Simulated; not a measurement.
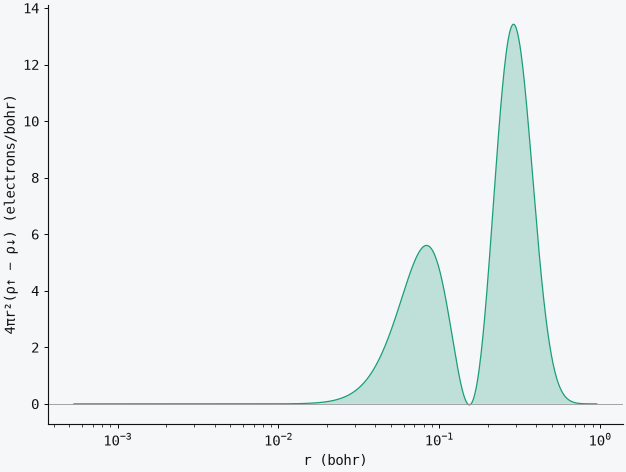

The plutonium ion Pu⁵⁵⁺ in the configuration [Kr] 4d3 (high spin). All numbers are computed, not measured: scalar-relativistic Kohn-Sham, PBEsol, spin-polarised, spherical densities, point nucleus (the in-house radial solver).

The plot shows the radial spin density.

Read the plot.

The curve integrates to 3 unpaired electrons, held by 4d (+3). Its largest value, 13.4 electrons/bohr, lies near r = 0.29 bohr. Regions of the opposite sign are negligible.

Time and hardware: the run behind this took 0.22 s of wall time on one thread (processor not recorded).
